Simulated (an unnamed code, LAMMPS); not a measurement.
# Structural relaxation of amorphous Al2O3 at 2.75 g/cm^3 (90 atoms), part 2 of 4

How does amorphous Al2O3 at 2.75 g/cm^3 (90 atoms) relax, and what do bonds, charges and levels look like afterwards?

unnamed code; Kohn-Sham DFT, PBE, PAW (set soft_2), plane waves.

The cell: 36 Al and 54 O. The quench rate of 50 K/ps is orders of magnitude faster than experiment. The network of bonds at the start is that of the classical potential that made the cell. Only the Γ point is sampled in the main run, in a cell whose shortest periodic width is 10 Å.

So far. Step 3 (Single point at the start): Neighbours are counted within 2.27 Å (O-Al).

## 4. Relaxation

With the cell held, the atoms are moved downhill towards a nearby minimum.

The input, input.yaml:

```yaml
crystal:
  lattice:
    - [10.3547, 0.0, 0.0]
    - [0.0, 10.3547, 0.0]
    - [0.0, 0.0, 10.3547]
  atoms:
    [... the 90 atom lines of step 3 ...]
kpoints:
  mp_grid: { grid: [1, 1, 1] }
hamiltonian:
  xc: pbe
scf:
  occupations: { method: fermi_dirac, width: 0.025 }
output:
  forces: true
relax:
  f_tol: 0.04
  max_steps: 250
```

Run with:

```console
dft run input.yaml --threads 4 --pin off --max-ram 8192MiB --backend cpu --events-out ev --progress --plain --runs-dir out
```

Numbers of over 12 decimals in the logs are rounded to 6 here.

Log:

```text
[...]
Crystal: 90 atoms, lattice volume = 1110.229 Å³
Basis set: ecut = 420 eV, 21823 PW (Γ), exchange–correlation on 144×144×144 points (8 copies of the dense FFT grid, shifted against one another)
Bands: 306, of which v1, the nominal top of the filled ones, is band 216 counted from 1 (215 counted from 0)
Symmetry: 1 space group operations
[...]
k-points: 1
[...]
SCF iter   1: F=—  HF=-50112.947096 eV  |F-HF|=—  |Δ(HF+E_count)|=         —  Δρ=2.17e-3  dr2=7.21e-2  ethr=1.77e-3  ⟨swp⟩=6.0  Hψ=1373  notcnv=0  defer=38
[...]
SCF iter   6: F=-50112.947149 eV  HF=-50112.947147 eV  |F-HF|=2.43e-6  |Δ(HF+E_count)|=   7.51e-6  Δρ=2.24e-5  dr2=5.81e-6  ethr=9.26e-9  ⟨swp⟩=2.0  Hψ=933  notcnv=0
SCF 1 converged in 6 iterations: F = -50112.947149 eV  dr2 = 5.81e-6
[...]
relax step   1: F+E_penalty+E_count = -50112.94714930 eV  Δ(F+E_penalty+E_count) = +0.000e0 eV  max|allowed force component| = 1.563e0 eV/Å  Δτ_max = 0.0000 Å  (6 SCF iters, dr2 threshold 4.00e-5 eV, accepted)
[...]
relax step   2: F+E_penalty+E_count = -50113.65476830 eV  Δ(F+E_penalty+E_count) = -7.076e-1 eV  max|allowed force component| = 6.961e-1 eV/Å  Δτ_max = 0.0756 Å  (5 SCF iters, dr2 threshold 1.00e-4 eV, accepted)
[...]
relax step   3: F+E_penalty+E_count = -50114.24951217 eV  Δ(F+E_penalty+E_count) = -5.947e-1 eV  max|allowed force component| = 3.478e-1 eV/Å  Δτ_max = 0.1161 Å  (6 SCF iters, dr2 threshold 3.03e-5 eV, accepted)
relax step   4: F+E_penalty+E_count = -50114.48859297 eV  Δ(F+E_penalty+E_count) = -2.391e-1 eV  max|allowed force component| = 1.250e-1 eV/Å  Δτ_max = 0.2000 Å  (7 SCF iters, dr2 threshold 2.40e-5 eV, accepted)
relax step   5: F+E_penalty+E_count = -50114.50589960 eV  Δ(F+E_penalty+E_count) = -1.731e-2 eV  max|allowed force component| = 3.108e-2 eV/Å  Δτ_max = 0.0693 Å  (7 SCF iters, dr2 threshold 2.02e-6 eV, accepted)
[...]
relax step   6: F+E_penalty+E_count = -50114.50589979 eV  Δ(F+E_penalty+E_count) = -1.882e-7 eV  max|allowed force component| = 3.104e-2 eV/Å  Δτ_max = 0.0000 Å  (3 SCF iters, accepted)
SCF converged after 3 iterations
Free energy (F): -50114.505900 eV
[...]
Internal energy: -50114.505900 eV  (E = F + TS)
E sigma→0 (E₀):  -50114.505900 eV
Fermi energy:    5.616420 eV
[...]
--- Forces (eV/Å), atoms counted from 1 ---
  atom   1  Al    -0.00853965    -0.02201864    -0.00162772
  atom   2  Al    -0.00710566     0.00829991     0.00406133
  atom   3  Al     0.00414697     0.00487531    -0.00069363
  atom   4  Al     0.00987951     0.00222826    -0.00750578
  atom   5  Al     0.00495623    -0.01293260    -0.00168282
  atom   6  Al    -0.00741255     0.01439187     0.00345482
  atom   7  Al    -0.02026481     0.00437347    -0.00680968
  atom   8  Al    -0.01275355    -0.00256974     0.01069656
  atom   9  Al    -0.00278762     0.00142018     0.00761368
  atom  10  Al     0.00102749     0.00448299     0.00301846
  atom  11  Al    -0.00011875     0.00718463     0.00094159
  atom  12  Al     0.00810677    -0.01849022    -0.01388059
  atom  13  Al     0.01145161     0.00186243    -0.00482867
  atom  14  Al    -0.00188965    -0.00884440     0.01727418
[...]
atom  89  O      0.00695964     0.01367900    -0.03104110
  atom  90  O     -0.00800655     0.00429294    -0.00178364
  max |Σ_I F_I| component: 2.46e-4 eV/Å
--- Relaxed structure (6 steps of the walk, 6 accepted, 0 SCFs on fresh bases) ---
  F+E_penalty+E_count = -50114.50589979 eV   max|allowed force component| = 3.104e-2 eV/Å
  atoms:
    - { symbol: Al, position: [0.958383, 0.788692, 0.240480] }
    - { symbol: Al, position: [0.367514, 0.178461, 0.208874] }
    - { symbol: Al, position: [0.608038, 0.102168, 0.323825] }
    - { symbol: Al, position: [0.647789, 0.149495, 0.630229] }
[...]
- { symbol: O, position: [0.294204, 0.605115, 0.129319] }
```

Wall time 28 s (4 threads of AMD EPYC 7B13 (Zen 3), shared host); peak memory 1.3 GiB; 1.7 min of CPU time.

Relaxation path:

| step | energy less that of the first step (eV) | largest force component (eV/Å) |
| --- | --- | --- |
| 1 | 0.0000 | 1.5626 |
| 2 | -0.7076 | 0.6961 |
| 3 | -1.3024 | 0.3478 |
| 4 | -1.5414 | 0.1250 |
| 5 | -1.5588 | 0.0311 |
| 6 | -1.5588 | 0.0310 |

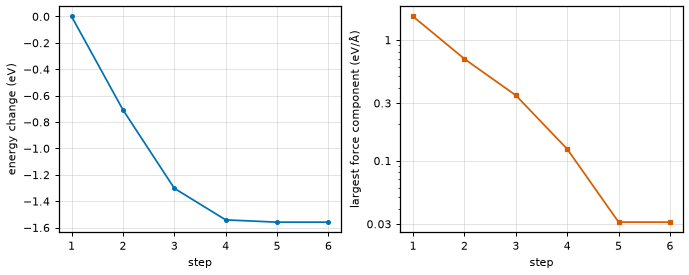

Energy and largest force along the relaxation.

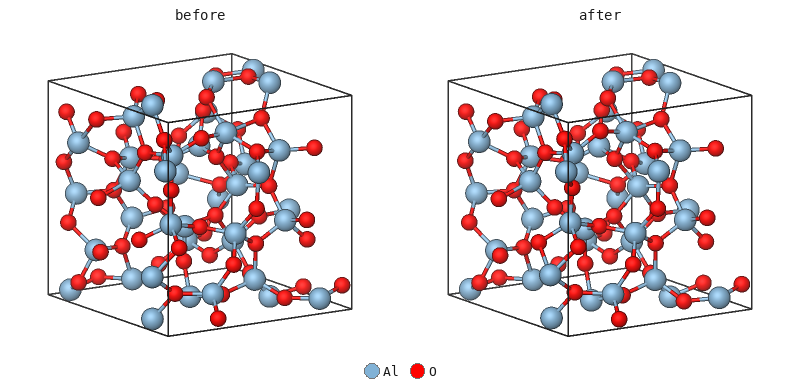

Before and after, at one scale.

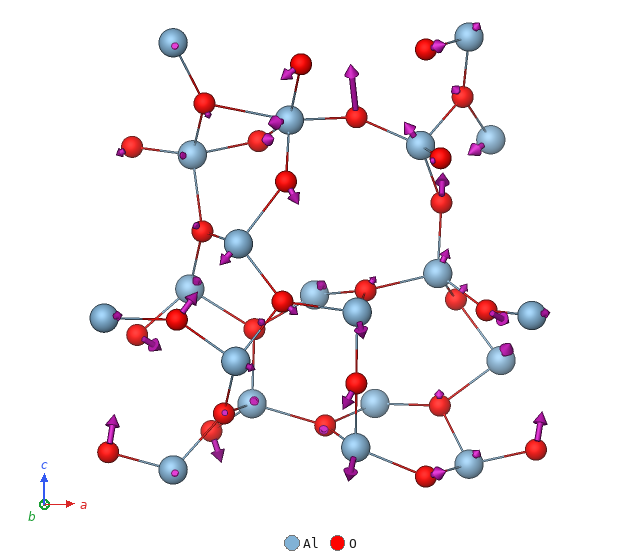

Displacements in the relaxation, exaggerated; the longest in the cell stands for 0.35 Å. Drawn is a slice 4 Å thick, seen along the normal of the ac plane.

The atoms that moved most (Å):

| atom | dx | dy | dz | length |
| --- | --- | --- | --- | --- |
| O74 | -0.045 | -0.153 | 0.316 | 0.354 |
| O87 | -0.154 | -0.153 | -0.194 | 0.291 |
| O44 | 0.126 | 0.141 | -0.078 | 0.204 |
| O65 | 0.036 | 0.061 | 0.192 | 0.204 |
| O76 | 0.097 | 0.109 | -0.133 | 0.197 |
| Al28 | -0.028 | 0.082 | -0.166 | 0.187 |
| O59 | 0.015 | 0.114 | 0.142 | 0.182 |
| O40 | 0.107 | 0.040 | 0.136 | 0.178 |

The relaxation changed the energy by -17.3 meV/atom, and atoms moved by 0.11 Å r.m.s., 0.35 Å at most.

## 5. Distances and neighbours after relaxation

Bonds before and after, by the cutoffs listed below:

| pair | bonds before | bonds after | mean before (Å) | mean after (Å) | spread before (Å) | spread after (Å) |
| --- | --- | --- | --- | --- | --- | --- |
| O-Al | 148 | 151 | 1.808 | 1.825 | 0.098 | 0.081 |

Density 2.75 g/cm³, 12.34 Å³ an atom.

Pair distribution functions g(r), in bins of 0.2 Å:

| r (Å) | total | O-O | O-Al | Al-Al |
| --- | --- | --- | --- | --- |
| 1.60 | 0.08 | 0.00 | 0.16 | 0.00 |
| 1.80 | 4.37 | 0.00 | 9.11 | 0.00 |
| 2.00 | 0.48 | 0.00 | 1.00 | 0.00 |
| 2.20 | 0.05 | 0.00 | 0.10 | 0.00 |
| 2.40 | 0.09 | 0.25 | 0.00 | 0.00 |
| 2.60 | 0.41 | 0.96 | 0.07 | 0.19 |
| 2.80 | 1.44 | 3.30 | 0.17 | 1.03 |
| 3.00 | 1.43 | 2.87 | 0.30 | 1.56 |
| 3.20 | 1.45 | 1.34 | 0.66 | 4.06 |
| 3.40 | 0.95 | 0.65 | 0.84 | 1.97 |
| 3.60 | 0.89 | 0.53 | 1.34 | 0.37 |
| 3.80 | 0.72 | 0.53 | 1.04 | 0.19 |
| 4.00 | 1.00 | 0.61 | 1.49 | 0.43 |
| 4.20 | 1.06 | 0.57 | 1.56 | 0.69 |
| 4.40 | 1.14 | 0.61 | 1.55 | 1.05 |
| 4.60 | 1.27 | 0.99 | 1.57 | 1.03 |
| 4.80 | 0.81 | 0.83 | 0.77 | 0.89 |
| 5.00 | 0.89 | 1.21 | 0.58 | 1.09 |

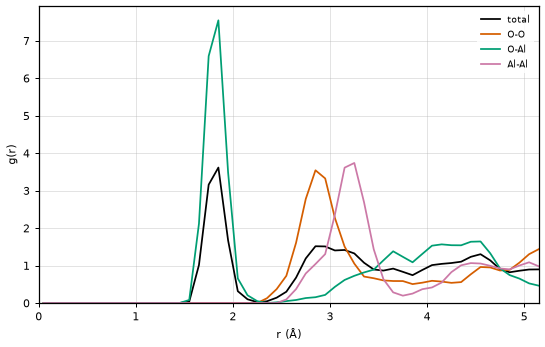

Pair distribution functions, lightly smoothed.

Bonds by pair of elements; cutoffs follow the first minimum of g(r), held within bounds set by covalent radii, and pairs that aren't listed don't count as bonded:

| pair A-B | cutoff (Å) | bonds | mean length (Å) | spread (Å) | shortest (Å) | B about A | A about B |
| --- | --- | --- | --- | --- | --- | --- | --- |
| O-Al | 2.38 | 151 | 1.82 | 0.081 | 1.68 | 2.80 | 4.19 |

How many atoms have how many bonded neighbours:

| element | mean | 2 | 3 | 4 | 5 |
| --- | --- | --- | --- | --- | --- |
| Al | 4.19 | 0 | 0 | 29 | 7 |
| O | 2.80 | 11 | 43 | 0 | 0 |

Bond angles, per cent of each kind in bins of 5°:

| angle (°) | O-Al-O | Al-O-Al |
| --- | --- | --- |
| 75–80 | 2.9 | 0.0 |
| 80–85 | 3.7 | 0.0 |
| 85–90 | 4.9 | 0.7 |
| 90–95 | 5.7 | 6.4 |
| 95–100 | 9.4 | 4.3 |
| 100–105 | 17.2 | 3.6 |
| 105–110 | 18.0 | 5.7 |
| 110–115 | 11.1 | 5.0 |
| 115–120 | 10.2 | 22.1 |
| 120–125 | 4.5 | 15.0 |
| 125–130 | 4.5 | 13.6 |
| 130–135 | 2.1 | 7.9 |
| 135–140 | 0.8 | 6.4 |
| 140–145 | 0.8 | 5.0 |
| 145–150 | 0.4 | 1.4 |
| 150–155 | 1.2 | 1.4 |
| 155–160 | 0.0 | 0.0 |
| 160–165 | 0.4 | 0.7 |
| 165–170 | 0.8 | 0.7 |
| 170–175 | 0.4 | 0.0 |
| 175–180 | 0.8 | 0.0 |

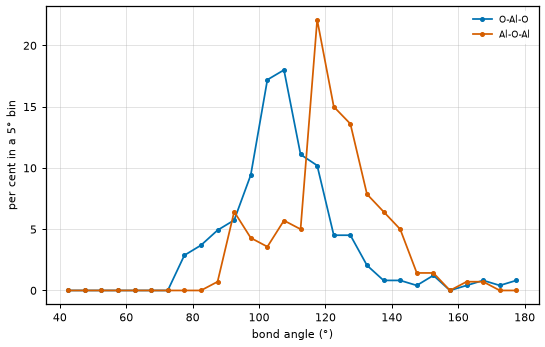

Distributions of the most common bond angles.

Bond angles (no mean is given where the spread exceeds 20°):

| angle | count | mean (°) | spread (°) |
| --- | --- | --- | --- |
| O-Al-O | 244 | 108 | 17.1 |
| Al-O-Al | 140 | 121 | 14.9 |

Oxygen atoms by the number of network formers (Si, P, Ge, B, Al, As, Ga) bound to them:

| network formers bound to O | O atoms | per cent |
| --- | --- | --- |
| 0 | 0 | 0 |
| 1 | 0 | 0 |
| 2 | 11 | 20.4 |
| 3 | 43 | 79.6 |

Network units: each former by its oxygen neighbours and how many of them bridge to another former:

| former | O neighbours | bridging O | atoms |
| --- | --- | --- | --- |
| Al | 4 | 4 | 29 |
| Al | 5 | 5 | 7 |

Bond length by coordination (bonds to H left out):

| element | coordination | atoms | mean bond length (Å) |
| --- | --- | --- | --- |
| Al | 4 | 29 | 1.8 |
| Al | 5 | 7 | 1.91 |
| O | 2 | 11 | 1.73 |
| O | 3 | 43 | 1.84 |

Rings of the network by King's shortest-path rule, up to 12 atoms, one path for each pair of neighbours; H, halogens, alkali and alkaline-earth atoms are left out, and the last column divides by all other atoms, bonded or not:

| ring size (atoms) | rings | per network atom |
| --- | --- | --- |
| 4 | 9 | 0.1 |
| 6 | 30 | 0.333 |
| 8 | 67 | 0.744 |
| 10 | 27 | 0.3 |
| 12 | 5 | 0.056 |

For some of the pairs, g(r) has its first main peak near 2.9 Å (O-O), 1.8 Å (O-Al) and 3.2 Å (Al-Al). With the cutoffs above, 81 % of Al atoms have 4 and 80 % of O atoms have 3 bonded neighbours. The O-Al-O angle averages 108° with a spread of 17°. 20 % of the oxygens bridge two formers (Al) and 0 % are non-bridging; 80 % join three. The commonest Al unit has 4 oxygens, 4 of them shared with other formers (29 of 36 atoms). Bonds at O atoms with 2 neighbours average 1.73 Å, against 1.84 Å at those with 3. Rings of 8 atoms are the most common (49 % of those counted); sizes run from 4 to 12, where the search stops.

(Part 2 of 4 ends here.)

[Logs are printed without paths, hosts, clocks, repeated set-up lines and the standing remarks that a program may print on its own settings, such as how far it seeks lower states.]

[Hosts, paths, dates, database ids (printed as entryN), source tags and the programs' standing remarks are cut or masked in the printed files.]
